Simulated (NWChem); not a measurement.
Energy and gradient calculation of SiCl₂OF

SiCl₂OF, multiplicity 2, SMILES [O][Si](F)(Cl)Cl, computed with B3LYP/cc-pVDZ, UKS (NWChem 7.3.0).

The geometry comes from this level: PBE0-D4/def2-TZVP.

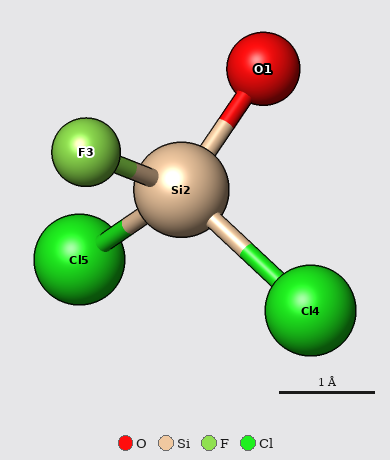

**Figure 1.** The structure as given in the input (ball-and-stick view, seen at a tilt; atoms are numbered from 1 in the order of the input). Bond lengths as drawn: Cl–Si 2.01 Å, F–Si 1.57 Å and O–Si 1.64 Å.

**Input**
```
echo
start run
title "Cl2FOSi B3LYP"
memory stack 880 mb heap 220 mb global 1100 mb
geometry noautosym nocenter noautoz
 O        1.205200      -1.120900       0.351000
 Si       0.002000      -0.037300       0.071900
 F       -0.944500       0.175500       1.311100
 Cl      -1.088600      -0.815800      -1.428500
 Cl       0.875700       1.725000      -0.347000
end
basis spherical bse
 O library cc-pVDZ
 Si library cc-pVDZ
 F library cc-pVDZ
 Cl library cc-pVDZ
end
dft
 xc b3lyp
 mult 2
 grid xfine
 convergence energy 1e-08
 iterations 100
 mulliken
 print low
end
task dft gradient
```

Run on 1 thread of Intel Xeon @ 2.90GHz (Ice Lake), 192 GiB of memory available, shared host.

Command:
```bash
nwchem run.nw > run.out
```

**What the program printed**
```
============================== echo of input deck ==============================
echo
start run
title "Cl2FOSi B3LYP"
memory stack 880 mb heap 220 mb global 1100 mb
geometry noautosym nocenter noautoz
 O        1.205200      -1.120900       0.351000
 Si       0.002000      -0.037300       0.071900
 F       -0.944500       0.175500       1.311100
 Cl      -1.088600      -0.815800      -1.428500
 Cl       0.875700       1.725000      -0.347000
end
basis spherical bse
 O library cc-pVDZ
 Si library cc-pVDZ
 F library cc-pVDZ
 Cl library cc-pVDZ
end
dft
 xc b3lyp
 mult 2
 grid xfine
 convergence energy 1e-08
 iterations 100
 mulliken
 print low
end
task dft gradient
================================================================================

             Northwest Computational Chemistry Package (NWChem) 7.3.0
             --------------------------------------------------------

           Job information
           ---------------

    nwchem branch   = 7.3.0
    use scalapack   = T
    input           = run.nw
    prefix          = run.
    data base       = ./run.db
    status          = startup
    nproc           =        1

           Memory information
           ------------------

    heap     =     28835834 doubles =      220.0 Mbytes
    stack    =    115343359 doubles =      880.0 Mbytes
    global   =    144179200 doubles =     1100.0 Mbytes (distinct from heap & stack)
    total    =    288358393 doubles =     2200.0 Mbytes
    verify   = yes
    hardfail = no

           Directory information
           ---------------------

  0 permanent = .
  0 scratch   = .

                                NWChem Input Module
                                -------------------

                                   Cl2FOSi B3LYP
                                   -------------

 Scaling coordinates for geometry "geometry" by  1.889725989
 (inverse scale =  0.529177249)

                             Geometry "geometry" -> ""
                             -------------------------

 Output coordinates in angstroms (scale by  1.889725989 to convert to a.u.)

  No.       Tag          Charge          X              Y              Z
 ---- ---------------- ---------- -------------- -------------- --------------
    1 O                    8.0000     1.20520000    -1.12090000     0.35100000
    2 Si                  14.0000     0.00200000    -0.03730000     0.07190000
    3 F                    9.0000    -0.94450000     0.17550000     1.31110000
    4 Cl                  17.0000    -1.08860000    -0.81580000    -1.42850000
    5 Cl                  17.0000     0.87570000     1.72500000    -0.34700000

      Atomic Mass
      -----------

      O                 15.994910
      Si                27.976930
      F                 18.998400
      Cl                34.968850

 Effective nuclear repulsion energy (a.u.)     367.6226533615

            Nuclear Dipole moment (a.u.)
            ----------------------------
        X                 Y               Z
 ---------------- ---------------- ----------------
    -4.6302066172    14.2608171728   -27.5314179276

            XYZ format geometry
            -------------------
     5
 geometry
 O                     1.20520000    -1.12090000     0.35100000
 Si                    0.00200000    -0.03730000     0.07190000
 F                    -0.94450000     0.17550000     1.31110000
 Cl                   -1.08860000    -0.81580000    -1.42850000
 Cl                    0.87570000     1.72500000    -0.34700000

 ==============================================================================
                                internuclear distances
 ------------------------------------------------------------------------------
       center one      |      center two      | atomic units |  angstroms
 ------------------------------------------------------------------------------
    2 Si               |   1 O                |     3.10501  |     1.64310
    3 F                |   2 Si               |     2.97400  |     1.57377
    4 Cl               |   2 Si               |     3.80144  |     2.01163
    5 Cl               |   2 Si               |     3.80043  |     2.01110
 ------------------------------------------------------------------------------
                         number of included internuclear distances:          4
 ==============================================================================

 ==============================================================================
                                 internuclear angles
 ------------------------------------------------------------------------------
        center 1       |       center 2       |       center 3       |  degrees
 ------------------------------------------------------------------------------
    1 O                |   2 Si               |   3 F                |   113.32
    1 O                |   2 Si               |   4 Cl               |   105.57
    1 O                |   2 Si               |   5 Cl               |   107.17
    3 F                |   2 Si               |   4 Cl               |   108.27
    3 F                |   2 Si               |   5 Cl               |   107.87
    4 Cl               |   2 Si               |   5 Cl               |   114.79
 ------------------------------------------------------------------------------
                            number of included internuclear angles:          6
 ==============================================================================

                      Basis "ao basis" -> "" (spherical)
                      -----
  [basis functions not shown]

 Summary of "ao basis" -> "" (spherical)
 ------------------------------------------------------------------------------
       Tag                 Description            Shells   Functions and Types
 ---------------- ------------------------------  ------  ---------------------
 O                          cc-pVDZ                  6       14   3s2p1d
 Si                         cc-pVDZ                  8       18   4s3p1d
 F                          cc-pVDZ                  6       14   3s2p1d
 Cl                         cc-pVDZ                  8       18   4s3p1d

                                 NWChem DFT Module
                                 -----------------

                                   Cl2FOSi B3LYP

  Caching 1-el integrals
   Time after variat. SCF:      2.5

     ---------------------------------------------
      Total Density - Mulliken Population Analysis
     ---------------------------------------------

    Atom       Charge   Shell Charges
 -----------   ------   -------------------------------------------------------
    1 O    8     8.75   2.00  0.90  0.98  2.89  1.97  0.00
    2 Si  14    12.50   2.00  2.01  0.63  0.13  6.01  0.90  0.33  0.49
    3 F    9     9.53   2.00  0.91  0.99  3.50  2.11  0.00
    4 Cl  17    17.09   2.00  2.01  0.95  0.95  6.00  2.99  2.18  0.01
    5 Cl  17    17.13   2.00  2.01  0.95  0.95  6.00  3.01  2.20  0.01

     --------------------------------------------
      Spin Density - Mulliken Population Analysis
     --------------------------------------------

    Atom       Charge   Shell Charges
 -----------   ------   -------------------------------------------------------
    1 O    8     0.53   0.00  0.00 -0.00  0.32  0.21  0.00
    2 Si  14     0.01  -0.00 -0.00 -0.00  0.00 -0.00  0.00  0.00  0.00
    3 F    9     0.00  -0.00  0.00 -0.00  0.00  0.00 -0.00
    4 Cl  17     0.26   0.00  0.00  0.00 -0.00 -0.00  0.16  0.10 -0.00
    5 Cl  17     0.21   0.00  0.00  0.00 -0.00 -0.00  0.12  0.08 -0.00
   Time prior to 1st pass:      2.5

           Memory utilization after 1st SCF pass:
           Heap Space remaining (MW):        0.00                  56
          Stack Space remaining (MW):      115.34           115342508

   convergence    iter        energy       DeltaE   RMS-Dens  Diis-err    time
 ---------------- ----- ----------------- --------- --------- ---------  ------
 d= 0,ls=0.0,diis     1  -1384.9770518982 -1.75D+03  9.20D-03  2.44D-01    10.1
                                                     1.06D-02  2.79D-01
 d= 0,ls=0.0,diis     2  -1384.7848588941  1.92D-01  5.95D-03  8.46D-01    17.8
                                                     5.86D-03  6.82D-01
 d= 0,ls=0.0,diis     3  -1385.1133824099 -3.29D-01  9.25D-04  7.78D-03    27.3
                                                     1.65D-03  1.06D-02
 d= 0,ls=0.0,diis     4  -1385.1154167757 -2.03D-03  7.25D-04  1.01D-02    35.8
                                                     6.09D-04  7.03D-03
 d= 0,ls=0.0,diis     5  -1385.1193692338 -3.95D-03  1.51D-04  3.71D-04    44.5
                                                     2.50D-04  3.86D-04
  Resetting Diis
 d= 0,ls=0.0,diis     6  -1385.1195689596 -2.00D-04  9.43D-05  9.08D-05    53.3
                                                     1.19D-04  5.22D-05
 d= 0,ls=0.0,diis     7  -1385.1196138456 -4.49D-05  6.91D-05  1.49D-05    63.9
                                                     5.94D-05  1.10D-05
 d= 0,ls=0.0,diis     8  -1385.1196101062  3.74D-06  3.36D-05  2.15D-05    71.8
                                                     4.09D-05  2.35D-05
 d= 0,ls=0.0,diis     9  -1385.1196224180 -1.23D-05  6.31D-06  4.88D-07    79.6
                                                     5.11D-06  1.84D-07
 d= 0,ls=0.0,diis    10  -1385.1196226015 -1.84D-07  3.03D-06  7.33D-08    87.4
                                                     6.47D-06  1.18D-07
 d= 0,ls=0.0,diis    11  -1385.1196227006 -9.91D-08  1.53D-06  1.58D-08    95.3
                                                     2.40D-06  9.34D-09
 d= 0,ls=0.0,diis    12  -1385.1196227181 -1.76D-08  3.12D-07  2.40D-09   103.3
                                                     1.22D-06  3.06D-09
 d= 0,ls=0.0,diis    13  -1385.1196227240 -5.86D-09  5.14D-07  9.70D-10   111.6
                                                     3.79D-06  1.63D-09

         Total DFT energy =    -1385.119622724003
      One electron energy =    -2646.757226225265
           Coulomb energy =      990.686230924574
    Exchange-Corr. energy =      -96.671280784827
 Nuclear repulsion energy =      367.622653361515

 Numeric. integr. density =       65.000000001508

     Total iterative time =    109.0s

     ---------------------------------------------
      Total Density - Mulliken Population Analysis
     ---------------------------------------------

    Atom       Charge   Shell Charges
 -----------   ------   -------------------------------------------------------
    1 O    8     8.21   2.01  0.89  0.98  2.70  1.63  0.01
    2 Si  14    13.28   2.00  2.02  0.78  0.01  6.01  1.34  0.36  0.75
    3 F    9     9.25   2.01  0.89  1.00  3.35  1.99  0.00
    4 Cl  17    17.13   2.00  2.03  0.97  0.91  6.00  3.10  2.09  0.02
    5 Cl  17    17.13   2.00  2.03  0.97  0.91  6.00  3.10  2.09  0.02

     --------------------------------------------
      Spin Density - Mulliken Population Analysis
     --------------------------------------------

    Atom       Charge   Shell Charges
 -----------   ------   -------------------------------------------------------
    1 O    8     0.93   0.00  0.02 -0.00  0.60  0.30  0.00
    2 Si  14    -0.03  -0.00 -0.00 -0.01 -0.00 -0.00 -0.02 -0.01  0.01
    3 F    9    -0.00  -0.00 -0.00  0.00 -0.00  0.00 -0.00
    4 Cl  17     0.06  -0.00  0.00  0.00 -0.00 -0.00  0.04  0.01 -0.00
    5 Cl  17     0.05  -0.00  0.00  0.00 -0.00 -0.00  0.04  0.01 -0.00

     -------------------------------------------
      Total Density - Lowdin Population Analysis
     -------------------------------------------

    Atom       Charge   Shell Charges
 -----------   ------   -------------------------------------------------------
    1 O    8     8.05   1.92  0.91  0.83  2.58  1.80  0.01
    2 Si  14    14.04   2.00  1.80  0.66  0.35  5.91  1.28  0.86  1.18
    3 F    9     9.07   1.92  0.93  0.85  3.22  2.16  0.01
    4 Cl  17    16.92   2.00  1.79  1.05  0.90  5.97  2.95  2.24  0.02
    5 Cl  17    16.92   2.00  1.79  1.05  0.90  5.97  2.95  2.24  0.02

     ------------------------------------------
      Spin Density - Lowdin Population Analysis
     ------------------------------------------

    Atom       Charge   Shell Charges
 -----------   ------   -------------------------------------------------------
    1 O    8     0.90   0.00  0.01 -0.00  0.58  0.31  0.00
    2 Si  14    -0.00   0.00  0.00 -0.00 -0.00  0.00 -0.02 -0.00  0.03
    3 F    9    -0.00  -0.00 -0.00  0.00 -0.00  0.00 -0.00
    4 Cl  17     0.06  -0.00 -0.00  0.00 -0.00 -0.00  0.04  0.01 -0.00
    5 Cl  17     0.05  -0.00 -0.00  0.00 -0.00 -0.00  0.04  0.01 -0.00

     --------------------------
     Expectation value of S2:
     --------------------------
      <S2> =      0.7529 (Exact =     0.7500)

                         DFT ENERGY GRADIENTS

    atom               coordinates                        gradient
                 x          y          z           x          y          z
   1 O       2.277498  -2.118194   0.663294   -0.017752   0.015749  -0.003548
   2 Si      0.003779  -0.070487   0.135871   -0.010594  -0.000235   0.018782
   3 F      -1.784846   0.331647   2.477620    0.026046  -0.006227  -0.033043
   4 Cl     -2.057156  -1.541638  -2.699474    0.010148   0.006963   0.013833
   5 Cl      1.654833   3.259777  -0.655735   -0.007848  -0.016250   0.003977

 Task  times  cpu:      142.6s     wall:      142.6s
 Total times  cpu:      142.7s     wall:      142.7s
```

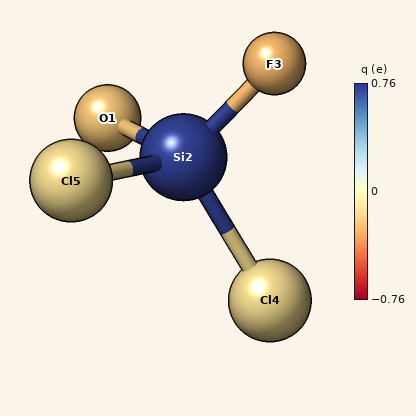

**Figure 2.** Mulliken charges, as the colour of each atom (ball-and-stick view, seen at a tilt; atoms are numbered from 1 in the order of the input; Mulliken charges depend strongly on the basis). By element: O −0.21, Si +0.72, F −0.25 and Cl −0.13 e.

**Results in brief**

- outcome: converged
- total energy: −1385.119623 hartree
- largest force: 2.187 eV/Å
- ⟨S²⟩: 0.753
- wall time: 2.4 min
- peak memory: 0.13 GiB
